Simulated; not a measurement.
## Simulated STM of Pt(100)-(2x1)-C, bridge site

Aim: Tersoff-Hamann images and vacuum spectra of Pt(100)-(2x1)-C, bridge site.

Main program and level: unnamed code; plane-wave DFT, PBEsol, built-in PAW, in the first sound run; inputs show where later runs differ.

## (1) Starting point

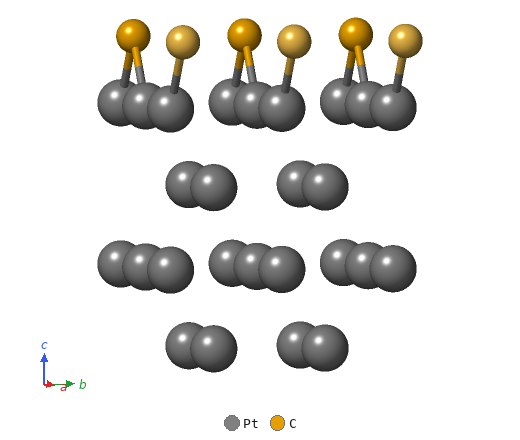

Start, viewed from the side, with the c axis up; platinum grey, carbon orange. 1×2×1 cells are drawn. Some periodic images of atoms are drawn too.

The cell holds 9 atoms: 8 Pt and 1 C. Cell: a = 5.544 Å, b = 2.772 Å, c = 24.539 Å, α = 90.0°, β = 90.0°, γ = 90.0°. Vacuum lies along c.

## (2) Relaxing the slab

The structure is relaxed first, because levels and dipoles at a surface follow the positions of the outer atoms.

File input.yaml:

```yaml
crystal:
  lattice:
    - [5.5437171645, 0.0, 0.0]
    - [0.0, 2.7718585823, 0.0]
    - [0.0, 0.0, 24.5393299853]
  atoms:
    - { symbol: Pt, position: [0.25, 0.5, 0.3463827254] }
    - { symbol: Pt, position: [0.75, 0.5, 0.3463827254] }
    - { symbol: Pt, position: [0.0, 0.0, 0.4262545068] }
    - { symbol: Pt, position: [0.5, 0.0, 0.4262545068] }
    - { symbol: Pt, position: [0.25, 0.5, 0.5061262882] }
    - { symbol: Pt, position: [0.75, 0.5, 0.5061262882] }
    - { symbol: Pt, position: [0.0, 0.0, 0.5859980696] }
    - { symbol: Pt, position: [0.5, 0.0, 0.5859980696] }
    - { symbol: C, position: [0.25, 0.0, 0.6536172746] }
kpoints:
  mp_grid: { grid: [5, 10, 1] }
hamiltonian:
  xc: pbesol
scf:
  occupations: { method: fermi_dirac, width: 0.1 }
  convergence: { dr2_threshold: 1.0e-08 }
efield:
  axis: 3
  dipole_correction: true
  ramp_position: 0.97
  ramp_width: 0.06
relax:
  f_tol: 0.015
  max_steps: 90
  constraints: [{ sites: [0, 1, 2, 3] }]
output:
  write_potential: true
  write_density: true
  volumetric_format: npy
```

Command:

```bash
dft run input.yaml --threads 4 --pin off --max-ram 6144MiB --backend cpu --events-out ev --progress --plain --runs-dir out
```

Numbers of over 12 decimals in the logs are rounded to 6 here.

The program printed:

```text
Engine: dft, aarch64-unknown-linux-gnu
Pseudopotentials: kind: paw
Pseudopotential: Pt, paw, valence charge 18, recommended cutoff 420 eV (normal), Pt.paw
Pseudopotential: C, paw, valence charge 4, recommended cutoff 420 eV (normal), C.paw
Functional definition: PBEsol
  exchange = pbesol_x
  correlation = pbesol_c
Crystal: 9 atoms, lattice volume = 377.081 Å³
Basis set: ecut = 420 eV, 7385 PW (Γ), exchange–correlation on 80×40×360 points (8 copies of the dense FFT grid, shifted against one another)
Bands: 89, of which v1, the nominal top of the filled ones, is band 74 counted from 1 (73 counted from 0)
Symmetry: 4 space group operations
Space group: Pmm2 (ITA 25), of the structure as read, at distance tolerance 7.2e-5 Å
k-points: 18 of 50
Non-local potential: Pt, projectors of the file, l = 0: 3, l = 1: 2, l = 2: 2, l = 3: 1
Non-local potential: C, projectors of the file, l = 0: 2, l = 1: 2, l = 2: 1
PAW form: soft (Blöchl's): semilocal exchange-correlation on the pseudo side does not see the compensation charge
PAW frozen core: Pt, regenerated for the run's functional, and the local potential with it (the file was generated under x = pbe(κ = 0.804, μ = 0.219515), c = pbe(β = 0.066725))
PAW frozen core: C, regenerated for the run's functional, and the local potential with it (the file was generated under x = pbe(κ = 0.804, μ = 0.219515), c = pbe(β = 0.066725))
PAW one-centre angular grid: Pt, 590 points (default); XC on 64 Gauss nodes
PAW one-centre angular grid: C, 110 points (default); XC on 64 Gauss nodes
Initial density: superposition of atomic densities (neutral atoms: chi_scale 0, normalization atom), corrected by the library's trained network
Initial wavefunctions: pseudopotential atomic-orbital guess
Functional: x = pbesol(κ = 0.804, μ = 0.123457), c = pbesol(β = 0.046)
SCF iter   1: F=—  HF=-99310.436498 eV  |F-HF|=—  |Δ(HF+E_count)|=         —  Δρ=8.28e-3  dr2=1.89e0  ethr=1.77e-3  p=-0.110 e·Å  D=-5.26e-2 V/Å  ΔV_dip=1.29 eV  dr2_dipole=8.95e-1  V_vac-E_F(+/−)=6.57/5.28 eV  ⟨swp⟩=7.8  Hψ=7014  notcnv=0  defer=37
efield: sawtooth ramp at fractional position 0.9700 (set: `efield.ramp_position`, or a place that a band, a saddle search or an elastic batch's reference lends), width 0.0600; the density the first Hamiltonian is built on has a dipole p = -0.110 e·Å; the dipole correction subtracts the counter field D = -5.26e-2 V/Å, which shifts the + side's vacuum level by +1.29 eV against the − side's; the planar-averaged density in the ramp window peaks in size at 7.3e-6 e/Å³
preconditioner: auto → LDOS  [metal: Δε(μ)=0.028 eV  Ē_g=7.134 eV  σ=0.100 eV  W_gap=0.07  n_scr=68 (ndim 8)  ℏωp=17.5 eV  f_vac=0.592  D(μ)=13.73/eV (n_scr^D=102)  β→1.0]
SCF iter   2: F=—  HF=-99310.374701 eV  |F-HF|=—  |Δ(HF+E_count)|=   6.18e-2  Δρ=5.10e-3  dr2=2.57e-1  ethr=1.28e-3  p=-0.050 e·Å  D=-2.38e-2 V/Å  ΔV_dip=0.58 eV  dr2_dipole=3.77e-3  V_vac-E_F(+/−)=6.39/5.81 eV  ⟨swp⟩=2.2  Hψ=2024  notcnv=0  defer=64
SCF iter   3: F=—  HF=-99310.355708 eV  |F-HF|=—  |Δ(HF+E_count)|=   1.90e-2  Δρ=1.86e-3  dr2=6.79e-2  ethr=1.74e-4  p=-0.063 e·Å  D=-3.05e-2 V/Å  ΔV_dip=0.75 eV  dr2_dipole=1.64e-2  V_vac-E_F(+/−)=6.45/5.70 eV  ⟨swp⟩=2.0  Hψ=2498  notcnv=0  defer=65
SCF iter   4: F=—  HF=-99310.350390 eV  |F-HF|=—  |Δ(HF+E_count)|=   5.32e-3  Δρ=8.22e-4  dr2=1.26e-2  ethr=4.59e-5  p=-0.059 e·Å  D=-2.83e-2 V/Å  ΔV_dip=0.69 eV  dr2_dipole=1.87e-3  V_vac-E_F(+/−)=6.45/5.75 eV  ⟨swp⟩=2.0  Hψ=2150  notcnv=0  defer=65
SCF iter   5: F=—  HF=-99310.349929 eV  |F-HF|=—  |Δ(HF+E_count)|=   4.60e-4  Δρ=3.90e-4  dr2=2.38e-3  ethr=8.49e-6  p=-0.057 e·Å  D=-2.72e-2 V/Å  ΔV_dip=0.67 eV  dr2_dipole=2.50e-6  V_vac-E_F(+/−)=6.45/5.78 eV  ⟨swp⟩=2.2  Hψ=2042  notcnv=0  defer=65
SCF iter   6: F=—  HF=-99310.349888 eV  |F-HF|=—  |Δ(HF+E_count)|=   4.11e-5  Δρ=1.64e-4  dr2=3.39e-4  ethr=1.61e-6  p=-0.057 e·Å  D=-2.72e-2 V/Å  ΔV_dip=0.67 eV  dr2_dipole=2.65e-7  V_vac-E_F(+/−)=6.45/5.78 eV  ⟨swp⟩=1.6  Hψ=1871  notcnv=0  defer=65
SCF iter   7: F=—  HF=-99310.349895 eV  |F-HF|=—  |Δ(HF+E_count)|=   6.24e-6  Δρ=7.67e-5  dr2=5.76e-5  ethr=2.29e-7  p=-0.057 e·Å  D=-2.72e-2 V/Å  ΔV_dip=0.67 eV  dr2_dipole=8.44e-9  V_vac-E_F(+/−)=6.45/5.78 eV  ⟨swp⟩=1.7  Hψ=1842  notcnv=0  defer=65
SCF iter   8: F=—  HF=-99310.349914 eV  |F-HF|=—  |Δ(HF+E_count)|=   1.95e-5  Δρ=3.54e-5  dr2=1.29e-5  ethr=3.89e-8  p=-0.057 e·Å  D=-2.72e-2 V/Å  ΔV_dip=0.67 eV  dr2_dipole=1.46e-7  V_vac-E_F(+/−)=6.45/5.78 eV  ⟨swp⟩=1.7  Hψ=1807  notcnv=0  defer=65
SCF iter   9: F=—  HF=-99310.349508 eV  |F-HF|=—  |Δ(HF+E_count)|=   4.06e-4  Δρ=1.07e-5  dr2=1.22e-6  ethr=8.73e-9  p=-0.057 e·Å  D=-2.72e-2 V/Å  ΔV_dip=0.67 eV  dr2_dipole=3.85e-8  V_vac-E_F(+/−)=6.45/5.78 eV  ⟨swp⟩=1.8  Hψ=1863  notcnv=0  defer=61
SCF iter  10: F=—  HF=-99310.349508 eV  |F-HF|=—  |Δ(HF+E_count)|=   4.33e-7  Δρ=2.50e-6  dr2=6.71e-8  ethr=8.22e-10  p=-0.057 e·Å  D=-2.72e-2 V/Å  ΔV_dip=0.67 eV  dr2_dipole=8.81e-9  V_vac-E_F(+/−)=6.45/5.78 eV  ⟨swp⟩=2.1  Hψ=2171  notcnv=0  defer=61
SCF iter  11: F=—  HF=-99310.349509 eV  |F-HF|=—  |Δ(HF+E_count)|=   5.40e-8  Δρ=1.06e-6  dr2=1.05e-8  ethr=6.76e-12  p=-0.057 e·Å  D=-2.72e-2 V/Å  ΔV_dip=0.67 eV  dr2_dipole=8.23e-12  V_vac-E_F(+/−)=6.45/5.78 eV  ⟨swp⟩=10.8  Hψ=11834  notcnv=0
SCF iter  12: F=-99310.349509 eV  HF=-99310.349509 eV  |F-HF|=6.82e-9  |Δ(HF+E_count)|=   1.63e-8  Δρ=5.26e-7  dr2=2.92e-9  ethr=6.76e-12  p=-0.057 e·Å  D=-2.72e-2 V/Å  ΔV_dip=0.67 eV  dr2_dipole=9.57e-11  V_vac-E_F(+/−)=6.45/5.78 eV  ⟨swp⟩=9.4  Hψ=10710  notcnv=0
SCF 1 converged in 12 iterations: F = -99310.349509 eV  dr2 = 2.92e-9
  greatest PAW one-centre occupation: 1.000 electrons in one spin orbital (limit 2), on the Pt atom at site 5 (counted from 0), in its partial waves of l = 0
relax step   1: F+E_penalty+E_count = -99310.34950855 eV  Δ(F+E_penalty+E_count) = +0.000e0 eV  max|allowed force component| = 4.278e0 eV/Å  Δτ_max = 0.0000 Å  (12 SCF iters, accepted)
Initial density: handed on by an earlier stage of this run
Initial wavefunctions: those handed on with the density
iter 1 solved again at ethr=5.00e-4 eV; its pass at ethr=3.10e-3 eV (dr2=7.40e-1 eV) is discarded
SCF iter   1: F=—  HF=-99311.486260 eV  |F-HF|=—  |Δ(HF+E_count)|=         —  Δρ=1.17e-2  dr2=7.76e-1  ethr=5.00e-4  p=-0.057 e·Å  D=-2.72e-2 V/Å  ΔV_dip=0.67 eV  dr2_dipole=9.53e-2  V_vac-E_F(+/−)=6.46/5.79 eV  ⟨swp⟩=1.9  Hψ=5725  notcnv=0  defer=58
[...]
SCF 3 converged in 12 iterations: F = -99311.635671 eV  dr2 = 8.50e-9
  greatest PAW one-centre occupation: 1.000 electrons in one spin orbital (limit 2), on the Pt atom at site 7 (counted from 0), in its partial waves of l = 0
relax step   3: F+E_penalty+E_count = -99311.63567135 eV  Δ(F+E_penalty+E_count) = -2.424e-1 eV  max|allowed force component| = 1.614e0 eV/Å  Δτ_max = 0.1947 Å  (12 SCF iters, accepted)
[...]
relax step   4: F+E_penalty+E_count = -99311.70869497 eV  Δ(F+E_penalty+E_count) = -7.302e-2 eV  max|allowed force component| = 5.421e-1 eV/Å  Δτ_max = 0.1021 Å  (11 SCF iters, accepted)
[...]
relax step   5: F+E_penalty+E_count = -99311.72149991 eV  Δ(F+E_penalty+E_count) = -1.280e-2 eV  max|allowed force component| = 5.533e-2 eV/Å  Δτ_max = 0.0477 Å  (11 SCF iters, accepted)
SCF iter   1: F=—  HF=-99311.722179 eV  |F-HF|=—  |Δ(HF+E_count)|=         —  Δρ=3.68e-4  dr2=4.56e-4  ethr=3.31e-6  p=-0.012 e·Å  D=-5.96e-3 V/Å  ΔV_dip=0.15 eV  dr2_dipole=6.69e-5  V_vac-E_F(+/−)=5.91/5.76 eV  ⟨swp⟩=2.3  Hψ=3016  notcnv=0  defer=60
efield: sawtooth ramp at fractional position 0.9700 (set: `efield.ramp_position`, or a place that a band, a saddle search or an elastic batch's reference lends), width 0.0600; the density the first Hamiltonian is built on has a dipole p = -0.012 e·Å; the dipole correction subtracts the counter field D = -5.96e-3 V/Å, which shifts the + side's vacuum level by +0.15 eV against the − side's; the planar-averaged density in the ramp window peaks in size at 3.5e-6 e/Å³
preconditioner: auto → LDOS  [metal: Δε(μ)=0.047 eV  Ē_g=7.424 eV  σ=0.100 eV  W_gap=0.12  n_scr=68 (ndim 8)  ℏωp=17.5 eV  f_vac=0.600  D(μ)=12.43/eV (n_scr^D=80)  β→1.0]
SCF iter   2: F=—  HF=-99311.722146 eV  |F-HF|=—  |Δ(HF+E_count)|=   3.22e-5  Δρ=1.91e-4  dr2=3.94e-4  ethr=3.08e-7  p=-0.012 e·Å  D=-5.71e-3 V/Å  ΔV_dip=0.14 eV  dr2_dipole=3.17e-5  V_vac-E_F(+/−)=5.90/5.76 eV  ⟨swp⟩=3.0  Hψ=3467  notcnv=0  defer=60
SCF iter   3: F=—  HF=-99311.722085 eV  |F-HF|=—  |Δ(HF+E_count)|=   6.15e-5  Δρ=7.18e-5  dr2=5.27e-5  ethr=2.66e-7  p=-0.012 e·Å  D=-5.70e-3 V/Å  ΔV_dip=0.14 eV  dr2_dipole=4.29e-9  V_vac-E_F(+/−)=5.90/5.76 eV  ⟨swp⟩=2.0  Hψ=2710  notcnv=0  defer=60
SCF iter   4: F=—  HF=-99311.722065 eV  |F-HF|=—  |Δ(HF+E_count)|=   1.94e-5  Δρ=1.66e-5  dr2=3.72e-6  ethr=3.56e-8  p=-0.012 e·Å  D=-5.71e-3 V/Å  ΔV_dip=0.14 eV  dr2_dipole=3.98e-9  V_vac-E_F(+/−)=5.90/5.76 eV  ⟨swp⟩=2.4  Hψ=2398  notcnv=0  defer=60
SCF iter   5: F=—  HF=-99311.721669 eV  |F-HF|=—  |Δ(HF+E_count)|=   3.96e-4  Δρ=7.41e-6  dr2=8.49e-7  ethr=2.51e-9  p=-0.012 e·Å  D=-5.72e-3 V/Å  ΔV_dip=0.14 eV  dr2_dipole=4.13e-8  V_vac-E_F(+/−)=5.90/5.76 eV  ⟨swp⟩=2.1  Hψ=2361  notcnv=0  defer=60
SCF iter   6: F=—  HF=-99311.721669 eV  |F-HF|=—  |Δ(HF+E_count)|=   1.31e-7  Δρ=2.77e-6  dr2=1.52e-7  ethr=5.74e-10  p=-0.012 e·Å  D=-5.71e-3 V/Å  ΔV_dip=0.14 eV  dr2_dipole=4.34e-9  V_vac-E_F(+/−)=5.90/5.76 eV  ⟨swp⟩=2.0  Hψ=2249  notcnv=0  defer=60
SCF iter   7: F=—  HF=-99311.721669 eV  |F-HF|=—  |Δ(HF+E_count)|=   4.98e-8  Δρ=1.28e-6  dr2=1.05e-8  ethr=1.03e-10  p=-0.012 e·Å  D=-5.71e-3 V/Å  ΔV_dip=0.14 eV  dr2_dipole=1.70e-10  V_vac-E_F(+/−)=5.90/5.76 eV  ⟨swp⟩=1.8  Hψ=1959  notcnv=0  defer=60
SCF iter   8: F=-99311.721669 eV  HF=-99311.721669 eV  |F-HF|=1.02e-8  |Δ(HF+E_count)|=   1.93e-8  Δρ=4.38e-7  dr2=7.39e-10  ethr=6.76e-12  p=-0.012 e·Å  D=-5.71e-3 V/Å  ΔV_dip=0.14 eV  dr2_dipole=8.05e-11  V_vac-E_F(+/−)=5.90/5.76 eV  ⟨swp⟩=9.3  Hψ=10658  notcnv=0
SCF 6 converged in 8 iterations: F = -99311.721669 eV  dr2 = 7.39e-10
relax step   6: F+E_penalty+E_count = -99311.72166947 eV  Δ(F+E_penalty+E_count) = -1.696e-4 eV  max|allowed force component| = 2.479e-3 eV/Å  Δτ_max = 0.0079 Å  (8 SCF iters, accepted)
NSCF: frozen V_eff on 18 k-points
the band table was solved once a step of the walk had ended and its energy, with any forces and stress, was formed, with the checks that follow a solve (8397 applications of the Hamiltonian). They found nothing against the state; the energy, forces and stress were not computed again (output.eigenvalues in the input reference)
WARN: The output density's exchange-correlation potential varies sharply where the density is thin. Do not read a vacuum level from v_tot or v_xc, or from such a field of the output density. On a cell that repeats whose density bears no net charge and no dipole along the vacuum's axis use v_es (v_loc + v_h of the components); under efield.dipole_correction with no amplitude use v_es + v_field, which holds any externa [...]
SCF converged after 8 iterations
Free energy (F): -99311.721669 eV
Harris-Foulkes:  -99311.721669 eV  (|F-HF|=1.02e-8)
Internal energy: -99311.327689 eV  (E = F + TS)
E sigma→0 (E₀):  -99311.524679 eV
Entropy (-TS):   -0.393980 eV (-43.776 meV/atom)
Fermi energy:    3.762306 eV
Dipole field:    D = -0.005705 V/Å  (p = -0.011889 e·Å, saw-weighted, corrected)
Work function:   Φ+ = 5.9010 eV   Φ− = 5.7610 eV
Levels:          The Fermi level and band energies are counted from a zero that moves with the ramp; work functions are not
--- Per-component energies (eV) ---
  E_band       = -3847.790856
  E_kinetic    = 5179.290258
  E_local      = -250799.946059  (includes V_loc(G=0)·N_el)
  E_nonlocal   = 1653.943619
  E_hartree    = 122461.600164
  E_xc         = -2122.759599
  E_vxc        = -2468.198263  (∫ρ·V_xc dr)
  E_paw        = -74625.904171  (= ΣΔE_a)
  E_vpaw       = -2335.492751  (= ΣTr[D̂ρ^β])
  E_aug_tail   = 0.001514  (compensation charges beyond the density's cutoff)
  E_efield     = 0.000034  (sawtooth field / dipole correction)
  E_vefield    = -0.588436  (∫n·V_field dr)
  E_ewald      = 98940.129601
  E_core_change = 2.316950  (= ΣΔE_core)
  E_smearing   = -0.393980  (= −TS)
  E_closure    = -0.000000  (closes the sum)
  Σ components = -99311.721669   (vs F -99311.721669, Δ=0.00e0)
--- Forces (eV/Å), atoms counted from 1 ---
  atom   1  Pt     0.00000000     0.00000000     0.27030676
  atom   2  Pt     0.00000000     0.00000000     0.48334971
  atom   3  Pt    -0.02294270    -0.00000000    -0.37935253
  atom   4  Pt     0.02294270    -0.00000000    -0.37935253
  atom   5  Pt     0.00000000     0.00000000     0.00202579
  atom   6  Pt     0.00000000     0.00000000     0.00247898
  atom   7  Pt     0.00101654    -0.00000000     0.00074971
  atom   8  Pt    -0.00101654     0.00000000     0.00074971
  atom   9  C      0.00000000    -0.00000000    -0.00096459
  max |Σ_I F_I| component: 8.98e-6 eV/Å
--- Band table (eV; the first three rows and the last of 18) ---
  k-point 0: bands = [... 70 lower, 3.3005, 3.4959, 3.6222, 3.6449, 3.8394, 3.8516, 4.1566, 4.3103, ... 11 higher]
  k-point 1: bands = [... 70 lower, 3.0129, 3.1790, 3.3348, 3.5293, 3.6569, 3.8556, 4.5188, 4.8363, ... 11 higher]
  k-point 2: bands = [... 70 lower, 2.9718, 3.4383, 3.4844, 3.7152, 3.9362, 3.9601, 4.8214, 4.9608, ... 11 higher]
  k-point 17: bands = [... 70 lower, 3.6738, 3.8069, 3.9077, 4.5454, 5.5375, 6.0818, 6.1644, 6.3744, ... 11 higher]
--- Relaxed structure (6 steps of the walk, 6 accepted, 0 SCFs on fresh bases) ---
  F+E_penalty+E_count = -99311.72166947 eV   max|allowed force component| = 2.479e-3 eV/Å
  atoms:
    - { symbol: Pt, position: [0.250000, 0.5, 0.346383] }
    - { symbol: Pt, position: [0.75, 0.5, 0.346383] }
    - { symbol: Pt, position: [0.0, 0.0, 0.426255] }
    - { symbol: Pt, position: [0.500000, 0.0, 0.426255] }
    - { symbol: Pt, position: [0.250000, 0.5, 0.505199] }
    - { symbol: Pt, position: [0.75, 0.5, 0.506675] }
    - { symbol: Pt, position: [-0.012026, 1.7925815845383214e-18, 0.589646] }
    - { symbol: Pt, position: [0.512026, 1.7925815845383384e-18, 0.589646] }
    - { symbol: C, position: [0.250000, -9.069411467752436e-18, 0.635163] }
```

Wall time 1.8 min (4 threads of Arm Neoverse V1, shared host); peak memory 1.2 GiB; 7.2 min of CPU time.

Relaxation path:

| step | energy less that of the first step (eV) | largest force component (eV/Å) |
| --- | --- | --- |
| 1 | 0.0000 | 4.2783 |
| 2 | -1.0438 | 2.7280 |
| 3 | -1.2862 | 1.6145 |
| 4 | -1.3592 | 0.5421 |
| 5 | -1.3720 | 0.0553 |
| 6 | -1.3722 | 0.0025 |

Forces are held to the 4 operations that the run works with; a distortion that breaks them can't arise in this run.

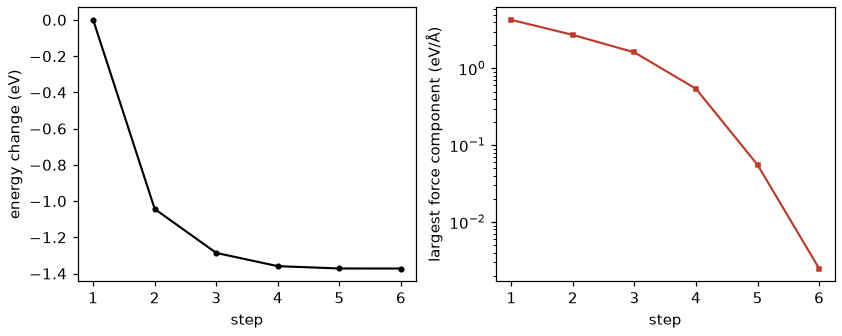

Energy and largest force along the relaxation.

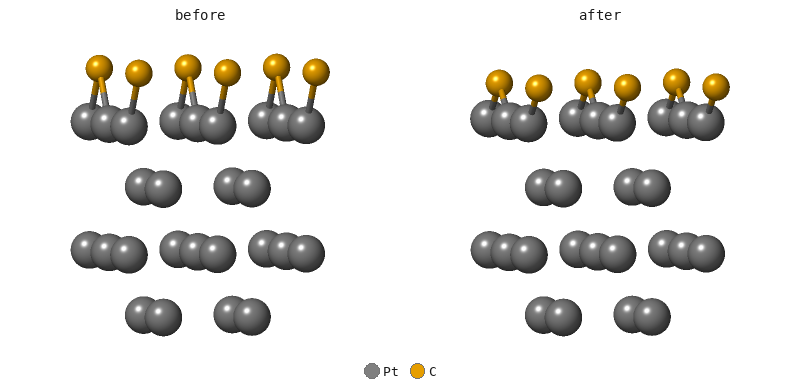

The structure before and after the relaxation, drawn at the same scale.

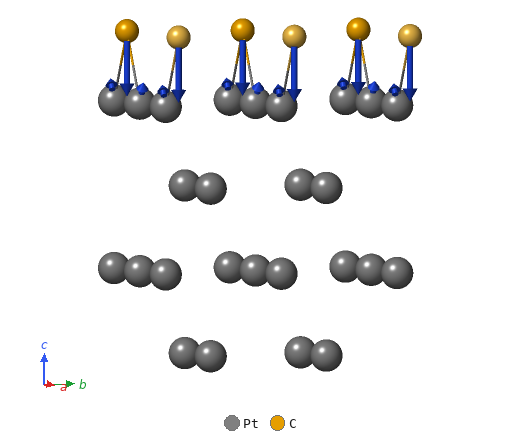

Displacements in the relaxation, exaggerated; the longest in the cell stands for 0.45 Å. 1×2×1 cells are drawn. Some periodic images of atoms are drawn too.

The atoms that moved most (Å):

| atom | dx | dy | dz | length |
| --- | --- | --- | --- | --- |
| C9 | 0.000 | 0.000 | -0.453 | 0.453 |
| Pt8 | 0.067 | 0.000 | 0.090 | 0.112 |
| Pt7 | -0.067 | 0.000 | 0.090 | 0.112 |
| Pt5 | 0.000 | 0.000 | -0.023 | 0.023 |
| Pt6 | 0.000 | 0.000 | 0.013 | 0.013 |

The relaxed structure:

```cif
data_structure
_symmetry_space_group_name_H-M 'P 1'
_symmetry_Int_Tables_number 1
_cell_length_a 5.5437
_cell_length_b 2.7719
_cell_length_c 24.5393
_cell_angle_alpha 90.000
_cell_angle_beta 90.000
_cell_angle_gamma 90.000
_cell_volume 377.08
loop_
_atom_site_label
_atom_site_type_symbol
_atom_site_fract_x
_atom_site_fract_y
_atom_site_fract_z
_atom_site_occupancy
Pt1 Pt 0.25000 0.50000 0.34638 1
Pt2 Pt 0.75000 0.50000 0.34638 1
Pt3 Pt 0.00000 0.00000 0.42625 1
Pt4 Pt 0.50000 0.00000 0.42625 1
Pt5 Pt 0.25000 0.50000 0.50520 1
Pt6 Pt 0.75000 0.50000 0.50668 1
Pt7 Pt 0.98797 0.00000 0.58965 1
Pt8 Pt 0.51203 0.00000 0.58965 1
C9 C 0.25000 0.00000 0.63516 1
```

This step gave:

* energy at zero smearing: -99311.5247 eV
* work function, upper face: 5.901 eV
* work function, lower face: 5.761 eV
* dipole along the normal: -0.01189 e·Å
* step between the vacuum levels: 0.1400 eV

The relaxation took 6 steps and lowered the energy by 1.4 eV; the largest force on the free atoms ends at 0.0025 eV/Å.

The work function of the upper face is 5.90 eV.

(Continued in part 2 of 3.)

[Logs are printed without paths, hosts, clocks, repeated set-up lines and the standing remarks that a program may print on its own settings, such as how far it seeks lower states.]

[Hosts, paths, dates, database ids (printed as entryN), source tags and the programs' standing remarks are cut or masked in the printed files.]
